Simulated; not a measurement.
Geometry relaxation of Ti35CrO72 (charge −1) (part 1 of 3)

- system: Ti35CrO72 (defect cell, 108 atoms in the cell, total charge −1)
- method: DFT, PBEsol, PAW, plane waves

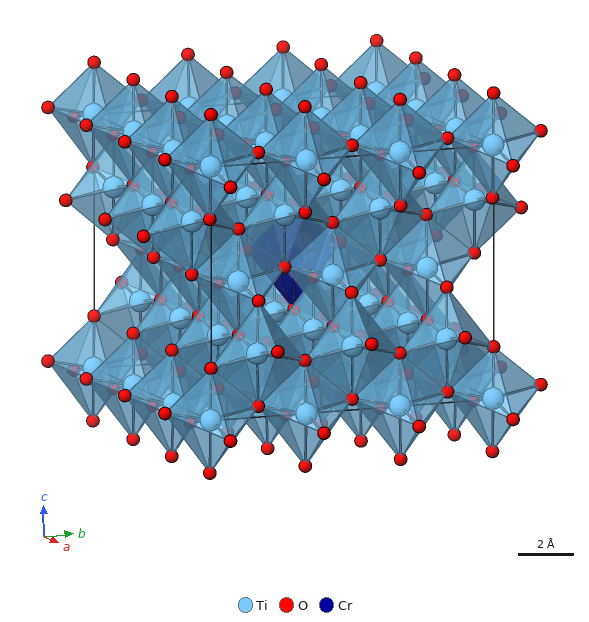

*The starting structure (polyhedral view of the cell of the calculation, seen slightly off an axis; polyhedra are completed across the faces of the cell).*

The input
```yaml
crystal:
  lattice:
    - [11.311282, 0.000005, -0.000027]
    - [0.000005, 11.311282, -0.000027]
    - [-0.000023, -0.000023, 9.548388]
  atoms:
    - { symbol: Ti, position: [0.000372, 0.997948, 0.002790] }
    - { symbol: Ti, position: [0.998423, 0.337545, 0.998572] }
    - { symbol: Ti, position: [0.999755, 0.667894, 0.002946] }
    - { symbol: Ti, position: [0.331576, 0.003035, 0.001793] }
    - { symbol: Ti, position: [0.331636, 0.332627, 0.997825] }
    - { symbol: Ti, position: [0.332846, 0.667637, 0.998639] }
    - { symbol: Ti, position: [0.671091, 0.003045, 0.998099] }
    - { symbol: Ti, position: [0.667796, 0.330849, 0.000298] }
    - { symbol: Ti, position: [0.668660, 0.666123, 0.998702] }
    - { symbol: Ti, position: [0.997031, 0.163869, 0.250165] }
    - { symbol: Ti, position: [0.000114, 0.499780, 0.250979] }
    - { symbol: Ti, position: [0.000073, 0.832705, 0.251432] }
    - { symbol: Ti, position: [0.332082, 0.167306, 0.251615] }
    - { symbol: Ti, position: [0.333442, 0.499101, 0.247876] }
    - { symbol: Ti, position: [0.334203, 0.833008, 0.249941] }
    - { symbol: Ti, position: [0.666331, 0.163188, 0.254999] }
    - { symbol: Ti, position: [0.666843, 0.500250, 0.248342] }
    - { symbol: Ti, position: [0.669595, 0.833711, 0.246733] }
    - { symbol: Ti, position: [0.163380, 0.001705, 0.747905] }
    - { symbol: Ti, position: [0.167035, 0.329011, 0.751478] }
    - { symbol: Ti, position: [0.166417, 0.666771, 0.749790] }
    - { symbol: Ti, position: [0.499512, 0.999793, 0.747404] }
    - { symbol: Ti, position: [0.496236, 0.334093, 0.748702] }
    - { symbol: Ti, position: [0.499293, 0.667392, 0.749056] }
    - { symbol: Ti, position: [0.832010, 0.001395, 0.750745] }
    - { symbol: Ti, position: [0.832238, 0.330341, 0.748051] }
    - { symbol: Ti, position: [0.834361, 0.665987, 0.745871] }
    - { symbol: Ti, position: [0.170112, 0.167024, 0.499346] }
    - { symbol: Ti, position: [0.168541, 0.497277, 0.499756] }
    - { symbol: Ti, position: [0.165804, 0.832422, 0.500229] }
    - { symbol: Ti, position: [0.500487, 0.166897, 0.504198] }
    - { symbol: Ti, position: [0.501266, 0.831929, 0.498845] }
    - { symbol: Ti, position: [0.833968, 0.164403, 0.501244] }
    - { symbol: Ti, position: [0.834301, 0.498614, 0.497531] }
    - { symbol: Ti, position: [0.836764, 0.831666, 0.498676] }
    - { symbol: O, position: [0.997505, 0.000709, 0.205370] }
    - { symbol: O, position: [0.000098, 0.331943, 0.208854] }
    - { symbol: O, position: [0.000030, 0.668673, 0.208987] }
    - { symbol: O, position: [0.333843, 0.000450, 0.206528] }
    - { symbol: O, position: [0.333722, 0.330695, 0.206794] }
    - { symbol: O, position: [0.334453, 0.665211, 0.209557] }
    - { symbol: O, position: [0.664747, 0.000083, 0.208287] }
    - { symbol: O, position: [0.665116, 0.333185, 0.208155] }
    - { symbol: O, position: [0.664342, 0.668271, 0.205671] }
    - { symbol: O, position: [0.001673, 0.167168, 0.457876] }
    - { symbol: O, position: [0.998165, 0.497922, 0.461896] }
    - { symbol: O, position: [0.998883, 0.834766, 0.454082] }
    - { symbol: O, position: [0.331852, 0.164942, 0.456709] }
    - { symbol: O, position: [0.335216, 0.501357, 0.459770] }
    - { symbol: O, position: [0.329752, 0.832801, 0.459312] }
    - { symbol: O, position: [0.666868, 0.165262, 0.459529] }
    - { symbol: O, position: [0.669712, 0.498886, 0.453653] }
    - { symbol: O, position: [0.667072, 0.834497, 0.454144] }
    - { symbol: O, position: [0.001151, 0.166736, 0.043155] }
    - { symbol: O, position: [0.001837, 0.498314, 0.043229] }
    - { symbol: O, position: [0.002414, 0.835734, 0.043079] }
    - { symbol: O, position: [0.333745, 0.164212, 0.043698] }
    - { symbol: O, position: [0.336435, 0.503124, 0.046810] }
    - { symbol: O, position: [0.334067, 0.834148, 0.041525] }
    - { symbol: O, position: [0.665341, 0.162477, 0.043180] }
    - { symbol: O, position: [0.665444, 0.499731, 0.042319] }
    - { symbol: O, position: [0.664747, 0.833529, 0.044283] }
    - { symbol: O, position: [0.997744, 0.996607, 0.793419] }
    - { symbol: O, position: [0.997527, 0.334403, 0.792378] }
    - { symbol: O, position: [0.004669, 0.668753, 0.792097] }
    - { symbol: O, position: [0.331554, 0.000795, 0.789033] }
    - { symbol: O, position: [0.333157, 0.334522, 0.787036] }
    - { symbol: O, position: [0.333207, 0.666110, 0.794451] }
    - { symbol: O, position: [0.666393, 0.998847, 0.791024] }
    - { symbol: O, position: [0.670595, 0.336349, 0.794196] }
    - { symbol: O, position: [0.663415, 0.669773, 0.793956] }
    - { symbol: O, position: [0.169120, 0.166328, 0.291998] }
    - { symbol: O, position: [0.166617, 0.499585, 0.293719] }
    - { symbol: O, position: [0.164650, 0.830731, 0.290353] }
    - { symbol: O, position: [0.496808, 0.164040, 0.295301] }
    - { symbol: O, position: [0.500536, 0.500253, 0.294024] }
    - { symbol: O, position: [0.497561, 0.834688, 0.294932] }
    - { symbol: O, position: [0.836647, 0.165358, 0.290771] }
    - { symbol: O, position: [0.832721, 0.501511, 0.294400] }
    - { symbol: O, position: [0.833585, 0.834673, 0.292509] }
    - { symbol: O, position: [0.165646, 0.000097, 0.953806] }
    - { symbol: O, position: [0.166461, 0.330783, 0.956971] }
    - { symbol: O, position: [0.165939, 0.667653, 0.954274] }
    - { symbol: O, position: [0.502295, 0.999170, 0.957296] }
    - { symbol: O, position: [0.500925, 0.330494, 0.958229] }
    - { symbol: O, position: [0.499646, 0.667797, 0.955062] }
    - { symbol: O, position: [0.832268, 0.997418, 0.959072] }
    - { symbol: O, position: [0.832565, 0.333414, 0.960446] }
    - { symbol: O, position: [0.833633, 0.668488, 0.958254] }
    - { symbol: O, position: [0.165612, 0.997777, 0.542163] }
    - { symbol: O, position: [0.165191, 0.332236, 0.541934] }
    - { symbol: O, position: [0.166394, 0.667385, 0.540910] }
    - { symbol: O, position: [0.502836, 0.002157, 0.541691] }
    - { symbol: O, position: [0.501189, 0.332456, 0.540744] }
    - { symbol: O, position: [0.498207, 0.665297, 0.543812] }
    - { symbol: O, position: [0.832459, 0.001022, 0.541540] }
    - { symbol: O, position: [0.829962, 0.330865, 0.542861] }
    - { symbol: O, position: [0.834353, 0.667207, 0.542503] }
    - { symbol: O, position: [0.166271, 0.167103, 0.704843] }
    - { symbol: O, position: [0.166109, 0.498392, 0.703332] }
    - { symbol: O, position: [0.163760, 0.831906, 0.710439] }
    - { symbol: O, position: [0.499443, 0.163570, 0.708959] }
    - { symbol: O, position: [0.498138, 0.496031, 0.707500] }
    - { symbol: O, position: [0.501934, 0.830891, 0.704868] }
    - { symbol: O, position: [0.834025, 0.166185, 0.706926] }
    - { symbol: O, position: [0.831691, 0.499522, 0.703465] }
    - { symbol: O, position: [0.831402, 0.830862, 0.706314] }
    - { symbol: Cr, position: [0.501447, 0.498481, 0.500698], spin: 1 }
  symmetry: { detect: false }
kpoints:
  mp_grid: { grid: [1, 1, 1], shift: [0.25, 0.25, 0.25] }
hamiltonian:
  xc: pbesol
total_charge: -1
magnetization:
  spin_polarized: true
  initial_magnetization: 1
  spin_locking: { lock_magnetization: hard }
scf:
  occupations: { method: fermi_dirac, width: 0.01 }
relax:
  f_tol: 0.03
  max_steps: 80
  escape_saddle: false
  adjacent_minimum: "off"
output:
  forces: true
  eigenvalues: true
  populations: true
  charged_corrections: { epsilon: 40 }
```

Command:
```bash
dft run in.yaml --threads 11 --pin off --max-ram 161500MiB --runs-dir r --events-out ev --progress --plain --backend cuda --devices 0, --max-vram 75GiB
```

Output
```
Pseudopotentials: kind: paw
Functional definition: PBEsol
  exchange = pbesol_x
  correlation = pbesol_c
Crystal: 108 atoms, lattice volume = 1221.669 Å³
Basis set: ecut = 420 eV, 23803 PW (Γ), exchange–correlation on 160×160×128 points (8 copies of the dense FFT grid, shifted against one another)
Bands: 542, of which v1, the nominal top of the filled ones, is band 434 counted from 1 (433 counted from 0)
Symmetry: 1 space group operations
k-points: 1
Non-local potential: Ti, projectors of the file, l = 0: 3, l = 1: 2, l = 2: 3, l = 3: 1
Non-local potential: O, projectors of the file, l = 0: 2, l = 1: 2, l = 2: 1
Non-local potential: Cr, projectors of the file, l = 0: 3, l = 1: 2, l = 2: 3, l = 3: 1
PAW form: soft (Blöchl's): semilocal exchange-correlation on the pseudo side does not see the compensation charge
PAW frozen core: Ti, regenerated for the run's functional, and the local potential with it (the file was generated under x = pbe(κ = 0.804, μ = 0.2195149727645171), c = pbe(β = 0.06672455060314922))
PAW frozen core: O, regenerated for the run's functional, and the local potential with it (the file was generated under x = pbe(κ = 0.804, μ = 0.2195149727645171), c = pbe(β = 0.06672455060314922))
PAW frozen core: Cr, regenerated for the run's functional, and the local potential with it (the file was generated under x = pbe(κ = 0.804, μ = 0.2195149727645171), c = pbe(β = 0.06672455060314922))
PAW one-centre angular grid: Ti, 590 points (default); XC on 64 Gauss nodes
PAW one-centre angular grid: O, 110 points (default); XC on 64 Gauss nodes
PAW one-centre angular grid: Cr, 590 points (default); XC on 64 Gauss nodes
Initial density: superposition of atomic densities (chi_scale 0.1, normalization cell, long waves kept (reshape's long-wave potential 0.05 eV rms))
Starting moments: Σ|m| = 1 μB on 1 of 108 sites
Initial wavefunctions: pseudopotential atomic-orbital guess
Functional: x = pbesol(κ = 0.804, μ = 0.12345679012345678), c = pbesol(β = 0.046)
SCF iter   1: F=—  HF=-130463.497295 eV  |F-HF|=—  |Δ(HF+E_count)|=         —  Δρ=4.06e-2 (↑4.06e-2 ↓3.12e-2)  dr2=8.78e1  dr2_m=6.59e-1  M=1.000 μB ∫|m|=1.213 μB  β_m=0.30  ethr=3.10e-3  ⟨swp⟩=4.0  Hψ=3485  notcnv=0  defer=23
preconditioner: auto → Resta (q_TF=auto, 2.577 Å⁻¹)  ε∞=7.8  [insulator: Δε(μ)=0.124 eV  Ē_g=9.834 eV  σ=0.010 eV  W_gap=1.00  n_scr=346 (ndim 8)  ℏωp=25.6 eV  f_vac=0.000  D(μ)=0.43/eV (n_scr^D=0)  ε∞_Penn≈7.8]
spin=Collinear: Resta preconditioning applied to the charge; magnetization (m = ρ↑ − ρ↓) channel mixes plain (no charge-response kernel on spin).
SCF iter   2: F=—  HF=-130464.307089 eV  |F-HF|=—  |Δ(HF+E_count)|=   8.10e-1  Δρ=4.50e-2 (↑4.50e-2 ↓4.34e-2)  dr2=1.28e2  dr2_m=1.25e-1  M=1.000 μB ∫|m|=1.830 μB  β_m=0.25  ethr=3.10e-3  ⟨swp⟩=3.0  Hψ=2152  notcnv=0  defer=190
SCF iter   3: F=—  HF=-130458.166764 eV  |F-HF|=—  |Δ(HF+E_count)|=    6.14e0  Δρ=2.26e-2 (↑1.91e-2 ↓2.26e-2)  dr2=2.30e1  dr2_m=4.27e-1  M=1.000 μB ∫|m|=2.233 μB  β_m=0.13  ethr=3.10e-3  ⟨swp⟩=3.0  Hψ=2164  notcnv=0  defer=189
SCF iter   4: F=—  HF=-130456.915263 eV  |F-HF|=—  |Δ(HF+E_count)|=    1.25e0  Δρ=1.59e-2 (↑1.48e-2 ↓1.59e-2)  dr2=1.12e1  dr2_m=2.97e-1  M=1.000 μB ∫|m|=2.253 μB  β_m=0.20  ethr=2.65e-3  ⟨swp⟩=2.0  Hψ=1261  notcnv=0  defer=190
SCF iter   5: F=—  HF=-130455.884187 eV  |F-HF|=—  |Δ(HF+E_count)|=    1.03e0  Δρ=1.39e-2 (↑1.24e-2 ↓1.39e-2)  dr2=7.12e0  dr2_m=2.12e-1  M=1.000 μB ∫|m|=1.564 μB  β_m=0.23  ethr=1.29e-3  ⟨swp⟩=2.0  Hψ=1273  notcnv=0  defer=192
SCF iter   6: F=—  HF=-130455.351281 eV  |F-HF|=—  |Δ(HF+E_count)|=   5.33e-1  Δρ=9.29e-3 (↑9.29e-3 ↓6.33e-3)  dr2=2.32e0  dr2_m=1.94e-1  M=1.000 μB ∫|m|=3.090 μB  β_m=0.60  ethr=8.21e-4  ⟨swp⟩=3.5  Hψ=1559  notcnv=0  defer=198
SCF iter   7: F=—  HF=-130455.349134 eV  |F-HF|=—  |Δ(HF+E_count)|=   2.15e-3  Δρ=6.97e-3 (↑6.97e-3 ↓3.45e-3)  dr2=5.99e-1  dr2_m=1.44e-1  M=1.000 μB ∫|m|=2.760 μB  β_m=0.78  ethr=2.68e-4  ⟨swp⟩=5.5  Hψ=1946  notcnv=0  defer=201
SCF iter   8: F=—  HF=-130455.584024 eV  |F-HF|=—  |Δ(HF+E_count)|=   2.35e-1  Δρ=8.27e-3 (↑4.03e-3 ↓8.27e-3)  dr2=1.35e0  dr2_m=2.81e-1  M=1.000 μB ∫|m|=2.438 μB  β_m=0.80  ethr=6.91e-5  ⟨swp⟩=6.5  Hψ=1971  notcnv=0  defer=200
SCF iter   9: F=—  HF=-130455.720633 eV  |F-HF|=—  |Δ(HF+E_count)|=   1.37e-1  Δρ=9.42e-3 (↑2.68e-3 ↓9.42e-3)  dr2=1.95e0  dr2_m=2.57e-1  M=1.000 μB ∫|m|=2.218 μB  β_m=0.89  ethr=6.91e-5  ⟨swp⟩=5.5  Hψ=1986  notcnv=0  defer=201
SCF iter  10: F=—  HF=-130455.758611 eV  |F-HF|=—  |Δ(HF+E_count)|=   3.80e-2  Δρ=6.99e-3 (↑3.43e-3 ↓6.99e-3)  dr2=1.53e0  dr2_m=1.08e-1  M=1.000 μB ∫|m|=2.110 μB  β_m=0.80  ethr=6.91e-5  ⟨swp⟩=4.0  Hψ=1913  notcnv=0  defer=208
SCF iter  11: F=—  HF=-130455.711888 eV  |F-HF|=—  |Δ(HF+E_count)|=   4.67e-2  Δρ=5.49e-3 (↑2.56e-3 ↓5.49e-3)  dr2=9.99e-1  dr2_m=4.65e-2  M=1.000 μB ∫|m|=2.094 μB  β_m=0.75  ethr=6.91e-5  ⟨swp⟩=3.0  Hψ=1508  notcnv=0  defer=208
SCF iter  12: F=—  HF=-130455.679516 eV  |F-HF|=—  |Δ(HF+E_count)|=   3.24e-2  Δρ=3.93e-3 (↑2.17e-3 ↓3.93e-3)  dr2=4.40e-1  dr2_m=2.56e-2  M=1.000 μB ∫|m|=2.162 μB  β_m=0.49  ethr=6.91e-5  ⟨swp⟩=4.0  Hψ=898  notcnv=0  defer=208
SCF iter  13: F=—  HF=-130455.623618 eV  |F-HF|=—  |Δ(HF+E_count)|=   5.59e-2  Δρ=1.76e-3 (↑1.11e-3 ↓1.76e-3)  dr2=3.72e-2  dr2_m=4.41e-3  M=1.000 μB ∫|m|=2.241 μB  β_m=0.84  ethr=5.07e-5  ⟨swp⟩=3.0  Hψ=1909  notcnv=0  defer=204
SCF iter  14: F=—  HF=-130455.624714 eV  |F-HF|=—  |Δ(HF+E_count)|=   1.10e-3  Δρ=2.84e-3 (↑8.25e-4 ↓2.84e-3)  dr2=2.00e-1  dr2_m=1.95e-2  M=1.000 μB ∫|m|=2.135 μB  β_m=0.84  ethr=4.29e-6  ⟨swp⟩=4.0  Hψ=1967  notcnv=0  defer=203
SCF iter  15: F=—  HF=-130455.617764 eV  |F-HF|=—  |Δ(HF+E_count)|=   6.95e-3  Δρ=8.47e-4 (↑4.78e-4 ↓8.47e-4)  dr2=2.59e-2  dr2_m=7.88e-4  M=1.000 μB ∫|m|=2.224 μB  β_m=0.73  ethr=4.29e-6  ⟨swp⟩=5.5  Hψ=1792  notcnv=0  defer=203
SCF iter  16: F=—  HF=-130455.609931 eV  |F-HF|=—  |Δ(HF+E_count)|=   7.83e-3  Δρ=3.60e-4 (↑1.83e-4 ↓3.60e-4)  dr2=3.68e-3  dr2_m=2.47e-4  M=1.000 μB ∫|m|=2.169 μB  β_m=0.62  ethr=2.99e-6  ⟨swp⟩=3.5  Hψ=2104  notcnv=0  defer=200
SCF iter  17: F=—  HF=-130455.614658 eV  |F-HF|=—  |Δ(HF+E_count)|=   4.73e-3  Δρ=1.51e-4 (↑6.35e-5 ↓1.51e-4)  dr2=6.77e-4  dr2_m=5.72e-5  M=1.000 μB ∫|m|=2.172 μB  β_m=0.69  ethr=4.25e-7  ⟨swp⟩=2.0  Hψ=1435  notcnv=0  defer=200
SCF iter  18: F=—  HF=-130455.614669 eV  |F-HF|=—  |Δ(HF+E_count)|=   1.16e-5  Δρ=5.78e-5 (↑5.78e-5 ↓3.30e-5)  dr2=5.75e-5  dr2_m=1.19e-5  M=1.000 μB ∫|m|=2.175 μB  β_m=0.77  ethr=7.80e-8  ⟨swp⟩=2.0  Hψ=1516  notcnv=0  defer=200
SCF iter  19: F=—  HF=-130455.614714 eV  |F-HF|=—  |Δ(HF+E_count)|=   4.44e-5  Δρ=9.32e-5 (↑4.68e-5 ↓9.32e-5)  dr2=2.17e-4  dr2_m=2.47e-5  M=1.000 μB ∫|m|=2.178 μB  β_m=0.77  ethr=6.64e-9  ⟨swp⟩=3.0  Hψ=1755  notcnv=0  defer=200
SCF iter  20: F=—  HF=-130455.614740 eV  |F-HF|=—  |Δ(HF+E_count)|=   2.68e-5  Δρ=5.85e-5 (↑5.85e-5 ↓4.17e-5)  dr2=7.55e-5  dr2_m=9.78e-6  M=1.000 μB ∫|m|=2.176 μB  β_m=0.66  ethr=6.64e-9  ⟨swp⟩=3.0  Hψ=1754  notcnv=0  defer=200
at 1 of the mixer's solves, the last at iteration 28, it left a direction of its history that read negative out of its fit and stepped the other way along it
relax step   1: F+E_penalty+E_count = -130455.61547801 eV  Δ(F+E_penalty+E_count) = +0.000e0 eV  max|allowed force component| = 1.534e0 eV/Å  Δτ_max = 0.0000 Å  (37 SCF iters, dr2 threshold 2.25e-5 eV, accepted)
Initial density: handed on by an earlier stage of this run
Starting moments: Σ|m| = 1 μB on 1 of 108 sites; this step starts from the density that it was given
Initial wavefunctions: those handed on with the density
preconditioner: auto → Resta (q_TF=auto, 2.577 Å⁻¹)  ε∞=7.9  [insulator: Δε(μ)=0.223 eV  Ē_g=9.697 eV  σ=0.010 eV  W_gap=1.00  n_scr=346 (ndim 8)  ℏωp=25.6 eV  f_vac=0.096  D(μ)=0.00/eV (n_scr^D=0)  ε∞_Penn≈7.9]
spin=Collinear: Resta preconditioning applied to the charge; magnetization (m = ρ↑ − ρ↓) channel mixes plain (no charge-response kernel on spin).
relax step   2: F+E_penalty+E_count = -130456.36953312 eV  Δ(F+E_penalty+E_count) = -7.541e-1 eV  max|allowed force component| = 5.918e-1 eV/Å  Δτ_max = 0.0482 Å  (7 SCF iters, dr2 threshold 1.00e-4 eV, accepted)
preconditioner: auto → Resta (q_TF=auto, 2.577 Å⁻¹)  ε∞=8.0  [insulator: Δε(μ)=0.278 eV  Ē_g=9.686 eV  σ=0.010 eV  W_gap=1.00  n_scr=346 (ndim 8)  ℏωp=25.6 eV  f_vac=0.096  D(μ)=0.00/eV (n_scr^D=0)  ε∞_Penn≈8.0]
spin=Collinear: Resta preconditioning applied to the charge; magnetization (m = ρ↑ − ρ↓) channel mixes plain (no charge-response kernel on spin).
relax step   3: F+E_penalty+E_count = -130456.66575993 eV  Δ(F+E_penalty+E_count) = -2.962e-1 eV  max|allowed force component| = 1.472e-1 eV/Å  Δτ_max = 0.0524 Å  (15 SCF iters, dr2 threshold 2.19e-5 eV, accepted)
preconditioner: auto → Resta (q_TF=auto, 2.577 Å⁻¹)  ε∞=8.0  [insulator: Δε(μ)=0.255 eV  Ē_g=9.681 eV  σ=0.010 eV  W_gap=1.00  n_scr=346 (ndim 8)  ℏωp=25.6 eV  f_vac=0.096  D(μ)=0.00/eV (n_scr^D=0)  ε∞_Penn≈8.0]
spin=Collinear: Resta preconditioning applied to the charge; magnetization (m = ρ↑ − ρ↓) channel mixes plain (no charge-response kernel on spin).
relax step   4: F+E_penalty+E_count = -130456.67654649 eV  Δ(F+E_penalty+E_count) = -1.079e-2 eV  max|allowed force component| = 7.167e-2 eV/Å  Δτ_max = 0.0085 Å  (15 SCF iters, dr2 threshold 1.35e-6 eV, accepted)
preconditioner: auto → Resta (q_TF=auto, 2.577 Å⁻¹)  ε∞=8.0  [insulator: Δε(μ)=0.251 eV  Ē_g=9.681 eV  σ=0.010 eV  W_gap=1.00  n_scr=346 (ndim 8)  ℏωp=25.6 eV  f_vac=0.096  D(μ)=0.00/eV (n_scr^D=0)  ε∞_Penn≈8.0]
spin=Collinear: Resta preconditioning applied to the charge; magnetization (m = ρ↑ − ρ↓) channel mixes plain (no charge-response kernel on spin).
```

Cost: a run of the PBEsol relaxation behind this (108 atoms in its input) took 24 s of wall time on one NVIDIA H100 GPU, with 11 threads of AMD EPYC 7R13. The host was shared with other jobs. The program was a development build.
